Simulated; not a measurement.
## I(V) of Al(100) / 2 layers LiH / Al(100)

How does Al(100) / 2 layers LiH / Al(100) conduct as the bias rises, and where does the voltage fall?

Main program and level: unnamed code; plane-wave DFT, PBE+D3(BJ), PAW files; relaxation of a short slab with its lowest layers held, in the first sound run; inputs show where later runs differ.

## Step 1: The starting structure

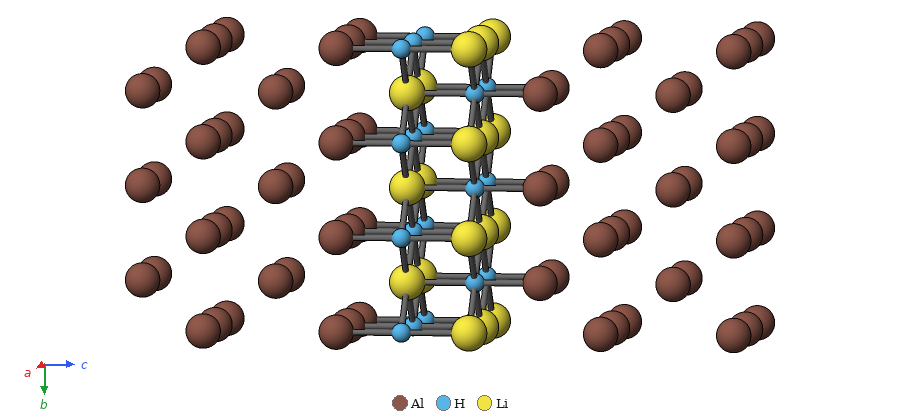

The cell as given, from the side, with the c axis across the page (aluminium brown, hydrogen blue, lithium yellow). 2×3×1 cells are drawn. Some periodic images of atoms are drawn too.

The cell holds 12 atoms: 8 Al, 2 H and 2 Li. Cell: a = 2.862 Å, b = 2.862 Å, c = 33.165 Å, α = 90.0°, β = 90.0°, γ = 90.0°. It derives from LiH and Al. Vacuum lies along c.

## Step 2: Relaxing the junction's middle

The distances at the junction aren't known in advance. A short slab of four layers a side finds them cheaply; its lowest layers are held. D3(BJ) dispersion is added in case the barrier binds weakly; it also acts between the metal's atoms, where it tends to overbind.

a

Contents of input.yaml:

```yaml
crystal:
  lattice:
    - [2.862347037, 0.0, 0.0]
    - [0.0, 2.862347037, 0.0]
    - [0.0, 0.0, 33.165423607]
  atoms:
    - { symbol: Al, position: [0.5, 0.5, 0.180911303] }
    - { symbol: Al, position: [0.0, 0.0, 0.2419382636] }
    - { symbol: Al, position: [0.5, 0.5, 0.3029652242] }
    - { symbol: Al, position: [0.0, 0.0, 0.3639921848] }
    - { symbol: H, position: [0.0, 0.0, 0.4237282986] }
    - { symbol: Li, position: [0.5, 0.5, 0.4237282986] }
    - { symbol: H, position: [0.5, 0.5, 0.4858160499] }
    - { symbol: Li, position: [0.0, 0.0, 0.4858160499] }
    - { symbol: Al, position: [0.5, 0.5, 0.5455521636] }
    - { symbol: Al, position: [0.0, 0.0, 0.6065791243] }
    - { symbol: Al, position: [0.5, 0.5, 0.6676060849] }
    - { symbol: Al, position: [0.0, 0.0, 0.7286330455] }
kpoints:
  mp_grid: { grid: [9, 9, 1] }
hamiltonian:
  xc: pbe
  dispersion: d3bj
scf:
  occupations: { method: fermi_dirac, width: 0.1 }
relax:
  f_tol: 0.03
  max_steps: 80
  constraints: [{ sites: [0, 1] }]
output:
  write_potential: true
  write_density: true
  volumetric_format: npy
```

Launch:

```
$ dft run input.yaml --threads 8 --pin off --max-ram 14336MiB --backend cpu --events-out ev --progress --plain --runs-dir out
```

Numbers of over 12 decimals in the logs are rounded to 6 here.

The program printed:

```text
Warning: crystal.symmetry: narrowed to the stabiliser of the relax constraints — unitary ops 16 → 8; lowered at sites 0, 1, 10, 11 (the operations that carried what is held of a site onto what its image site leaves free; the constrained walk keeps no symmetry that its constraints do not admit)
Engine: dft, aarch64-unknown-linux-gnu
Pseudopotentials: kind: paw
Pseudopotential: Al, paw, valence charge 3, recommended cutoff 420 eV (normal), Al.paw
Pseudopotential: H, paw, valence charge 1, recommended cutoff 420 eV (normal), H.paw
Pseudopotential: Li, paw, valence charge 3, recommended cutoff 420 eV (normal), Li.paw
Functional definition: PBE
  parameter kappa = 0.804
  parameter beta = 0.066725
  exchange = pbe_x(kappa = kappa, mu = beta*pi^2/3)
  correlation = pbe_c(beta = beta)
Crystal: 12 atoms, lattice volume = 271.725 Å³
Basis set: ecut = 420 eV, 5315 PW (Γ), exchange–correlation on 40×40×450 points (8 copies of the dense FFT grid, shifted against one another)
Bands: 28, of which v1, the nominal top of the filled ones, is band 16 counted from 1 (15 counted from 0)
Symmetry: 8 space group operations
k-points: 15 of 81
Non-local potential: Al, projectors of the file, l = 0: 2, l = 1: 2, l = 2: 1
Non-local potential: H, projectors of the file, l = 0: 2, l = 1: 1
Non-local potential: Li, projectors of the file, l = 0: 3, l = 1: 2, l = 2: 1
PAW form: soft (Blöchl's): semilocal exchange-correlation on the pseudo side does not see the compensation charge
PAW one-centre angular grid: Al, 110 points (default); XC on 64 Gauss nodes
PAW one-centre angular grid: H, 110 points (default); XC on 64 Gauss nodes
PAW one-centre angular grid: Li, 110 points (default); XC on 64 Gauss nodes
Initial density: superposition of atomic densities (neutral atoms: chi_scale 0, normalization atom), corrected by the library's trained network
Initial wavefunctions: pseudopotential atomic-orbital guess
Functional: x = pbe(κ = 0.804, μ = 0.219515), c = pbe(β = 0.066725)
SCF iter   1: F=—  HF=-4743.578073 eV  |F-HF|=—  |Δ(HF+E_count)|=         —  Δρ=1.86e-3  dr2=1.68e-1  ethr=1.77e-3  ⟨swp⟩=10.4  Hψ=2911  notcnv=0  defer=4
preconditioner: auto → LDOS  [metal: Δε(μ)=0.015 eV  Ē_g=7.163 eV  σ=0.100 eV  W_gap=0.04  n_scr=20 (ndim 8)  ℏωp=11.9 eV  f_vac=0.318  D(μ)=5.26/eV (n_scr^D=18)  β→1.0]
SCF iter   2: F=—  HF=-4743.574699 eV  |F-HF|=—  |Δ(HF+E_count)|=   3.37e-3  Δρ=4.69e-4  dr2=1.47e-3  ethr=5.25e-4  ⟨swp⟩=1.3  Hψ=558  notcnv=0  defer=16
SCF iter   3: F=—  HF=-4743.575553 eV  |F-HF|=—  |Δ(HF+E_count)|=   8.54e-4  Δρ=1.07e-4  dr2=2.89e-4  ethr=4.60e-6  ⟨swp⟩=2.3  Hψ=653  notcnv=0  defer=16
iter 4 did not close the SCF: its close was put off for the readings that it lacked (scf_convergence_deferred on its scf_iter line)
SCF iter   4: F=-4743.575547 eV  HF=-4743.575549 eV  |F-HF|=2.82e-6  |Δ(HF+E_count)|=   3.78e-6  Δρ=3.35e-5  dr2=5.90e-6  ethr=9.05e-7  ⟨swp⟩=1.9  Hψ=527  notcnv=0  defer=16
iter 5 did not close the SCF: its close was put off for the readings that it lacked (scf_convergence_deferred on its scf_iter line)
SCF iter   5: F=-4743.575549 eV  HF=-4743.575549 eV  |F-HF|=3.60e-7  |Δ(HF+E_count)|=   7.26e-8  Δρ=7.83e-6  dr2=8.23e-7  ethr=1.84e-8  ⟨swp⟩=2.4  Hψ=628  notcnv=0  defer=16
SCF iter   6: F=-4743.575550 eV  HF=-4743.575550 eV  |F-HF|=5.21e-9  |Δ(HF+E_count)|=   2.66e-7  Δρ=1.77e-6  dr2=1.82e-8  ethr=2.57e-9  ⟨swp⟩=8.9  Hψ=2743  notcnv=0
SCF 1 converged in 6 iterations: F = -4743.575550 eV  dr2 = 1.82e-8
  greatest PAW one-centre occupation: 1.000 electrons in one spin orbital (limit 2), on the Li atom at site 5 (counted from 0), in its partial waves of l = 0
relax step   1: F+E_penalty+E_count = -4743.57554954 eV  Δ(F+E_penalty+E_count) = +0.000e0 eV  max|allowed force component| = 2.811e-1 eV/Å  Δτ_max = 0.0000 Å  (6 SCF iters, dr2 threshold 2.25e-5 eV, accepted)
Initial density: handed on by an earlier stage of this run
Initial wavefunctions: those handed on with the density
iter 1 solved again at ethr=4.47e-4 eV; its pass at ethr=3.10e-3 eV (dr2=1.43e-1 eV) is discarded
SCF iter   1: F=—  HF=-4743.629160 eV  |F-HF|=—  |Δ(HF+E_count)|=         —  Δρ=3.03e-3  dr2=1.21e-1  ethr=4.47e-4  ⟨swp⟩=1.2  Hψ=1900  notcnv=0  defer=29
preconditioner: auto → LDOS  [metal: Δε(μ)=0.009 eV  Ē_g=7.135 eV  σ=0.100 eV  W_gap=0.02  n_scr=20 (ndim 8)  ℏωp=11.9 eV  f_vac=0.312  D(μ)=5.35/eV (n_scr^D=18)  β→1.0]
SCF iter   2: F=—  HF=-4743.612730 eV  |F-HF|=—  |Δ(HF+E_count)|=   1.64e-2  Δρ=9.28e-4  dr2=1.21e-2  ethr=3.78e-4  ⟨swp⟩=2.5  Hψ=596  notcnv=0  defer=29
SCF iter   3: F=—  HF=-4743.612436 eV  |F-HF|=—  |Δ(HF+E_count)|=   2.94e-4  Δρ=3.19e-4  dr2=1.22e-3  ethr=3.77e-5  ⟨swp⟩=2.4  Hψ=597  notcnv=0  defer=29
SCF iter   4: F=—  HF=-4743.612537 eV  |F-HF|=—  |Δ(HF+E_count)|=   1.01e-4  Δρ=5.03e-5  dr2=2.66e-5  ethr=3.82e-6  ⟨swp⟩=2.3  Hψ=654  notcnv=0  defer=29
SCF iter   5: F=-4743.612537 eV  HF=-4743.612537 eV  |F-HF|=1.69e-7  |Δ(HF+E_count)|=   4.31e-7  Δρ=1.40e-5  dr2=9.09e-7  ethr=1.54e-8  ⟨swp⟩=11.6  Hψ=3406  notcnv=0
SCF 2 converged in 5 iterations: F = -4743.612537 eV  dr2 = 9.09e-7
  Residual-converged pass: ⟨swp⟩=1.1  Hψ=482  notcnv=0  max |occ|·‖R‖ = 7.0e-9 eV (tolerance 1.0e-8 eV)  dr2=9.09e-7  dr2_onsite=8.40e-9  max |Δocc| = 3.7e-13
relax step   2: F+E_penalty+E_count = -4743.61253738 eV  Δ(F+E_penalty+E_count) = -3.699e-2 eV  max|allowed force component| = 1.100e-1 eV/Å  Δτ_max = 0.1195 Å  (5 SCF iters, dr2 threshold 4.94e-6 eV, accepted)
iter 1 solved again at ethr=6.31e-4 eV; its pass at ethr=3.10e-3 eV (dr2=2.02e-1 eV) is discarded
SCF iter   1: F=—  HF=-4743.645016 eV  |F-HF|=—  |Δ(HF+E_count)|=         —  Δρ=3.09e-3  dr2=1.93e-1  ethr=6.31e-4  ⟨swp⟩=1.1  Hψ=2030  notcnv=0  defer=24
preconditioner: auto → LDOS  [metal: Δε(μ)=0.003 eV  Ē_g=7.110 eV  σ=0.100 eV  W_gap=0.01  n_scr=20 (ndim 8)  ℏωp=11.9 eV  f_vac=0.307  D(μ)=5.22/eV (n_scr^D=18)  β→1.0]
SCF iter   2: F=—  HF=-4743.629610 eV  |F-HF|=—  |Δ(HF+E_count)|=   1.54e-2  Δρ=7.18e-4  dr2=1.55e-2  ethr=6.03e-4  ⟨swp⟩=1.6  Hψ=444  notcnv=0  defer=24
SCF iter   3: F=—  HF=-4743.629095 eV  |F-HF|=—  |Δ(HF+E_count)|=   5.15e-4  Δρ=2.18e-4  dr2=9.03e-4  ethr=4.83e-5  ⟨swp⟩=2.1  Hψ=523  notcnv=0  defer=24
SCF iter   4: F=—  HF=-4743.629014 eV  |F-HF|=—  |Δ(HF+E_count)|=   8.14e-5  Δρ=4.63e-5  dr2=4.19e-5  ethr=2.82e-6  ⟨swp⟩=2.0  Hψ=566  notcnv=0  defer=24
SCF iter   5: F=—  HF=-4743.629443 eV  |F-HF|=—  |Δ(HF+E_count)|=   4.29e-4  Δρ=1.41e-5  dr2=1.37e-6  ethr=1.31e-7  ⟨swp⟩=2.5  Hψ=643  notcnv=0  defer=27
SCF iter   6: F=—  HF=-4743.629443 eV  |F-HF|=—  |Δ(HF+E_count)|=   1.87e-7  Δρ=3.76e-6  dr2=2.12e-7  ethr=3.13e-10  ⟨swp⟩=10.4  Hψ=2718  notcnv=0
SCF iter   7: F=-4743.629443 eV  HF=-4743.629443 eV  |F-HF|=9.78e-10  |Δ(HF+E_count)|=  1.17e-10  Δρ=9.65e-7  dr2=8.02e-9  ethr=3.13e-10  ⟨swp⟩=9.3  Hψ=2346  notcnv=0
SCF 3 converged in 7 iterations: F = -4743.629443 eV  dr2 = 8.02e-9
relax step   3: F+E_penalty+E_count = -4743.62944331 eV  Δ(F+E_penalty+E_count) = -1.691e-2 eV  max|allowed force component| = 5.407e-2 eV/Å  Δτ_max = 0.1509 Å  (7 SCF iters, accepted)
[... from here on, the SCF cycles and remarks between the steps are left out ...]
relax step   4: F+E_penalty+E_count = -4743.63808240 eV  Δ(F+E_penalty+E_count) = -8.639e-3 eV  max|allowed force component| = 4.490e-2 eV/Å  Δτ_max = 0.1951 Å  (7 SCF iters, accepted)
relax step   5: F+E_penalty+E_count = -4743.64247649 eV  Δ(F+E_penalty+E_count) = -4.394e-3 eV  max|allowed force component| = 5.082e-2 eV/Å  Δτ_max = 0.1873 Å  (7 SCF iters, accepted)
relax step   6: F+E_penalty+E_count = -4743.64441523 eV  Δ(F+E_penalty+E_count) = -1.939e-3 eV  max|allowed force component| = 3.841e-2 eV/Å  Δτ_max = 0.0695 Å  (5 SCF iters, dr2 threshold 1.78e-6 eV, accepted)
relax step   7: F+E_penalty+E_count = -4743.64522289 eV  Δ(F+E_penalty+E_count) = -8.077e-4 eV  max|allowed force component| = 2.927e-2 eV/Å  Δτ_max = 0.0485 Å  (6 SCF iters, accepted)
relax step   8: F+E_penalty+E_count = -4743.64414939 eV  Δ(F+E_penalty+E_count) = +1.073e-3 eV  max|allowed force component| = 7.929e-2 eV/Å  Δτ_max = 0.0317 Å  (6 SCF iters, rejected (line search))
relax step   9: F+E_penalty+E_count = -4743.64570877 eV  Δ(F+E_penalty+E_count) = -4.859e-4 eV  max|allowed force component| = 1.237e-2 eV/Å  Δτ_max = 0.0152 Å  (5 SCF iters, accepted)
relax step  10: F+E_penalty+E_count = -4743.64614767 eV  Δ(F+E_penalty+E_count) = -4.389e-4 eV  max|allowed force component| = 1.889e-2 eV/Å  Δτ_max = 0.0285 Å  (5 SCF iters, accepted)
relax step  11: F+E_penalty+E_count = -4743.64626497 eV  Δ(F+E_penalty+E_count) = -1.173e-4 eV  max|allowed force component| = 1.251e-1 eV/Å  Δτ_max = 0.1468 Å  (6 SCF iters, accepted)
relax step  12: F+E_penalty+E_count = -4743.64794129 eV  Δ(F+E_penalty+E_count) = -1.676e-3 eV  max|allowed force component| = 2.990e-2 eV/Å  Δτ_max = 0.0545 Å  (4 SCF iters, dr2 threshold 1.57e-5 eV, accepted)
relax step  13: F+E_penalty+E_count = -4743.64794592 eV  Δ(F+E_penalty+E_count) = -4.629e-6 eV  max|allowed force component| = 3.018e-2 eV/Å  Δτ_max = 0.0000 Å  (3 SCF iters, accepted)
relax step  14: F+E_penalty+E_count = -4743.64898216 eV  Δ(F+E_penalty+E_count) = -1.036e-3 eV  max|allowed force component| = 3.848e-2 eV/Å  Δτ_max = 0.0570 Å  (6 SCF iters, accepted)
relax step  15: F+E_penalty+E_count = -4743.64846232 eV  Δ(F+E_penalty+E_count) = +5.198e-4 eV  max|allowed force component| = 4.440e-2 eV/Å  Δτ_max = 0.0861 Å  (5 SCF iters, dr2 threshold 1.48e-6 eV, rejected (line search))
SCF iter   1: F=—  HF=-4743.652558 eV  |F-HF|=—  |Δ(HF+E_count)|=         —  Δρ=1.83e-3  dr2=3.63e-2  ethr=1.30e-3  ⟨swp⟩=3.0  Hψ=1067  notcnv=0  defer=31
preconditioner: auto → LDOS  [metal: Δε(μ)=0.048 eV  Ē_g=7.030 eV  σ=0.100 eV  W_gap=0.12  n_scr=20 (ndim 8)  ℏωp=11.9 eV  f_vac=0.292  D(μ)=4.75/eV (n_scr^D=18)  β→1.0]
SCF iter   2: F=—  HF=-4743.649461 eV  |F-HF|=—  |Δ(HF+E_count)|=   3.10e-3  Δρ=3.35e-4  dr2=2.69e-3  ethr=1.14e-4  ⟨swp⟩=1.3  Hψ=544  notcnv=0  defer=31
SCF iter   3: F=—  HF=-4743.649271 eV  |F-HF|=—  |Δ(HF+E_count)|=   1.90e-4  Δρ=1.16e-4  dr2=2.21e-4  ethr=8.41e-6  ⟨swp⟩=2.0  Hψ=555  notcnv=0  defer=31
SCF iter   4: F=—  HF=-4743.649255 eV  |F-HF|=—  |Δ(HF+E_count)|=   1.62e-5  Δρ=2.11e-5  dr2=1.02e-5  ethr=6.92e-7  ⟨swp⟩=1.8  Hψ=488  notcnv=0  defer=31
SCF iter   5: F=—  HF=-4743.649547 eV  |F-HF|=—  |Δ(HF+E_count)|=   2.92e-4  Δρ=6.94e-6  dr2=3.66e-7  ethr=3.19e-8  ⟨swp⟩=2.3  Hψ=654  notcnv=0  defer=31
SCF iter   6: F=-4743.649547 eV  HF=-4743.649547 eV  |F-HF|=7.41e-9  |Δ(HF+E_count)|=   9.06e-8  Δρ=1.77e-6  dr2=1.86e-8  ethr=3.13e-10  ⟨swp⟩=10.1  Hψ=2559  notcnv=0
SCF 16 converged in 6 iterations: F = -4743.649547 eV  dr2 = 1.86e-8
relax step  16: F+E_penalty+E_count = -4743.64954690 eV  Δ(F+E_penalty+E_count) = -5.647e-4 eV  max|allowed force component| = 5.019e-3 eV/Å  Δτ_max = 0.0349 Å  (6 SCF iters, accepted)
NSCF: frozen V_eff on 15 k-points
the band table was solved once a step of the walk had ended and its energy, with any forces and stress, was formed, with the checks that follow a solve (3207 applications of the Hamiltonian). They found nothing against the state; the energy, forces and stress were not computed again (output.eigenvalues in the input reference)
WARN: The output density's exchange-correlation potential varies sharply where the density is thin. Do not read a vacuum level from v_tot or v_xc, or from such a field of the output density. On a cell that repeats whose density bears no net charge and no dipole along the vacuum's axis use v_es (v_loc + v_h of the components); under efield.dipole_correction with no amplitude use v_es + v_field, which holds any externa [...]
SCF converged after 6 iterations
Free energy (F): -4743.649547 eV
Harris-Foulkes:  -4743.649547 eV  (|F-HF|=7.41e-9)
Internal energy: -4743.498364 eV  (E = F + TS)
E sigma→0 (E₀):  -4743.573956 eV
Entropy (-TS):   -0.151183 eV (-12.599 meV/atom)
Fermi energy:    2.553768 eV
--- Per-component energies (eV) ---
  E_band       = -220.162535
  E_kinetic    = 244.314173
  E_local      = -9303.517278  (includes V_loc(G=0)·N_el)
  E_nonlocal   = 19.676845
  E_hartree    = 4575.819178
  E_xc         = -352.898695
  E_vxc        = -276.668518  (∫ρ·V_xc dr)
  E_paw        = -3781.243583  (= ΣΔE_a)
  E_vpaw       = -55.601436  (= ΣTr[D̂ρ^β])
  E_aug_tail   = -0.002192  (compensation charges beyond the density's cutoff)
  E_ewald      = 3857.169148
  E_disp       = -2.815962  (pairwise vdW)
  E_smearing   = -0.151183  (= −TS)
  E_closure    = -0.000000  (closes the sum)
  Σ components = -4743.649547   (vs F -4743.649547, Δ=0.00e0)
--- Forces (eV/Å), atoms counted from 1 ---
  atom   1  Al    -0.00000000     0.00000000    -0.08737726
  atom   2  Al     0.00000000     0.00000000     0.08968693
  atom   3  Al     0.00000000     0.00000000     0.00098304
  atom   4  Al     0.00000000     0.00000000     0.00346060
  atom   5  H     -0.00000000    -0.00000000    -0.00191101
  atom   6  Li    -0.00000000     0.00000000    -0.00449618
  atom   7  H     -0.00000000    -0.00000000    -0.00003224
  atom   8  Li    -0.00000000     0.00000000    -0.00301756
  atom   9  Al     0.00000000     0.00000000     0.00122239
  atom  10  Al     0.00000000     0.00000000     0.00299211
  atom  11  Al    -0.00000000    -0.00000000    -0.00501906
  atom  12  Al     0.00000000     0.00000000     0.00351582
  max |Σ_I F_I| component: 7.60e-6 eV/Å
--- Band table (eV; the first three rows and the last of 15) ---
  k-point 0: bands = [... 12 lower, 0.4559, 1.7225, 3.7949, 4.7791, 6.1540, 6.8205, 7.1998, 8.2582, ... 8 higher]
  k-point 1: bands = [... 12 lower, 0.6618, 1.8604, 3.9928, 4.9258, 5.4785, 5.5523, 6.3261, 6.5790, ... 8 higher]
  k-point 2: bands = [... 12 lower, 1.2762, 2.1569, 2.5040, 2.5694, 3.6093, 3.7167, 4.6305, 5.3894, ... 8 higher]
  k-point 14: bands = [... 12 lower, 1.5773, 1.6472, 2.0731, 2.1337, 2.8521, 2.8631, 2.9945, 3.0159, ... 8 higher]
--- Relaxed structure (16 steps of the walk, 14 accepted, 0 SCFs on fresh bases) ---
  F+E_penalty+E_count = -4743.64954690 eV   max|allowed force component| = 5.019e-3 eV/Å
  atoms:
    - { symbol: Al, position: [0.5, 0.5, 0.180911] }
    - { symbol: Al, position: [0.0, 0.0, 0.241938] }
    - { symbol: Al, position: [0.5, 0.5, 0.304832] }
    - { symbol: Al, position: [5.363622564954913e-18, 0, 0.366375] }
    - { symbol: H, position: [7.05496581968812e-18, 0.0, 0.426862] }
    - { symbol: Li, position: [0.5, 0.5, 0.430299] }
    - { symbol: H, position: [0.5, 0.5, 0.486988] }
    - { symbol: Li, position: [1.8581035157672273e-17, 0.0, 0.494070] }
    - { symbol: Al, position: [0.5, 0.5, 0.564686] }
    - { symbol: Al, position: [4.5585179864293427e-17, 0, 0.626829] }
    - { symbol: Al, position: [0.5, 0.5, 0.690105] }
    - { symbol: Al, position: [5.318422279249412e-17, 0, 0.752258] }
```

Wall time 20 s (8 threads of Arm Neoverse V1, shared host); peak memory 0.7 GiB; 2.4 min of CPU time.

The steps of the relaxation:

```csv
step,energy less that of the first step (eV),largest force component (eV/Å)
1,0.0000,0.2811
2,-0.0370,0.1100
3,-0.0539,0.0541
4,-0.0625,0.0449
5,-0.0669,0.0508
6,-0.0689,0.0384
7,-0.0697,0.0293
8,-0.0686,0.0793
9,-0.0702,0.0124
10,-0.0706,0.0189
11,-0.0707,0.1251
12,-0.0724,0.0299
13,-0.0724,0.0302
14,-0.0734,0.0385
15,-0.0729,0.0444
16,-0.0740,0.0050
```

Relaxation steps 8, 15 were tried and not accepted.

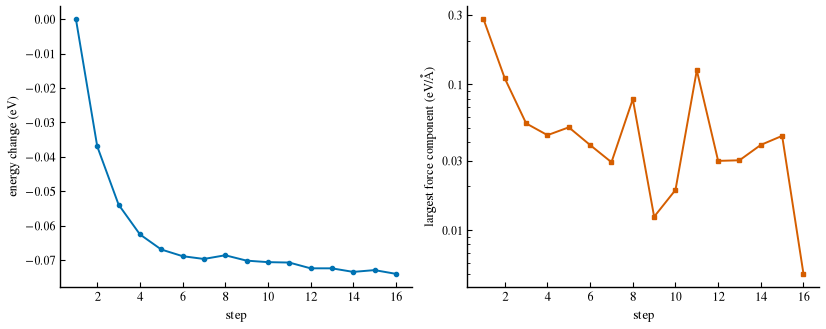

Energy and largest force along the relaxation.

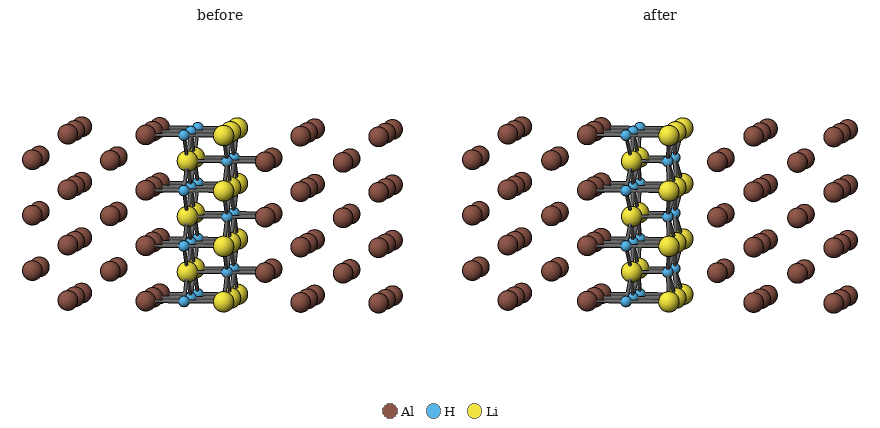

The structure before and after the relaxation, drawn at the same scale.

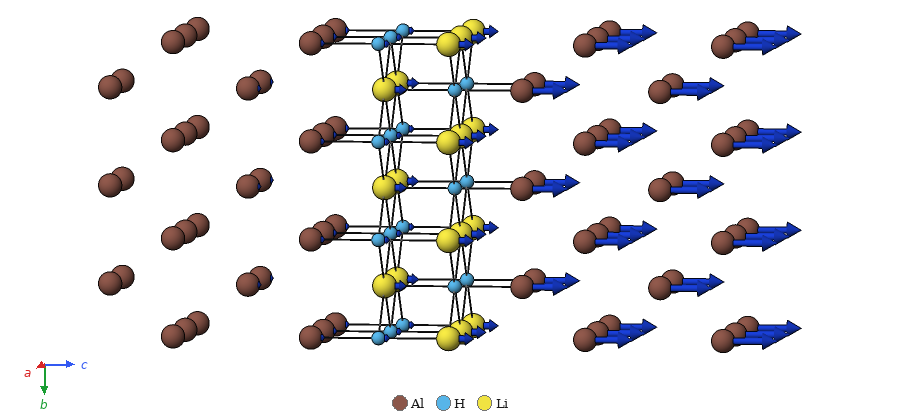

Displacements in the relaxation, exaggerated; the longest in the cell stands for 0.78 Å. 2×3×1 cells are drawn. Some periodic images of atoms are drawn too.

The atoms that moved most (Å):

```csv
atom,dx,dy,dz,length
Al12,0.000,0.000,0.784,0.784
Al11,0.000,0.000,0.746,0.746
Al10,0.000,0.000,0.672,0.672
Al9,0.000,0.000,0.635,0.635
Li8,0.000,0.000,0.274,0.274
Li6,0.000,0.000,0.218,0.218
H5,0.000,0.000,0.104,0.104
Al4,0.000,0.000,0.079,0.079
```

Final coordinates:

```cif
data_structure
_symmetry_space_group_name_H-M 'P 1'
_symmetry_Int_Tables_number 1
_cell_length_a 2.8623
_cell_length_b 2.8623
_cell_length_c 33.1654
_cell_angle_alpha 90.000
_cell_angle_beta 90.000
_cell_angle_gamma 90.000
_cell_volume 271.73
loop_
_atom_site_label
_atom_site_type_symbol
_atom_site_fract_x
_atom_site_fract_y
_atom_site_fract_z
_atom_site_occupancy
Al1 Al 0.50000 0.50000 0.18091 1
Al2 Al 0.00000 0.00000 0.24194 1
Al3 Al 0.50000 0.50000 0.30483 1
Al4 Al 0.00000 0.00000 0.36637 1
H5 H 0.00000 0.00000 0.42686 1
Li6 Li 0.50000 0.50000 0.43030 1
H7 H 0.50000 0.50000 0.48699 1
Li8 Li 0.00000 0.00000 0.49407 1
Al9 Al 0.50000 0.50000 0.56469 1
Al10 Al 0.00000 0.00000 0.62683 1
Al11 Al 0.50000 0.50000 0.69011 1
Al12 Al 0.00000 0.00000 0.75226 1
```

Numbers from this step:

```
free energy             : -4743.6495 eV
energy at zero smearing : -4743.5740 eV
Fermi energy            : 2.554 eV
```

The largest force component on a free atom ends at 0.0050 eV/Å, under the tolerance of 0.03, after 16 steps.

[end of part 1 of 2]

[Logs are printed without paths, hosts, clocks, repeated set-up lines and the standing remarks that a program may print on its own settings, such as how far it seeks lower states.]

[Hosts, paths, dates, database ids (printed as entryN), source tags and the programs' standing remarks are cut or masked in the printed files.]
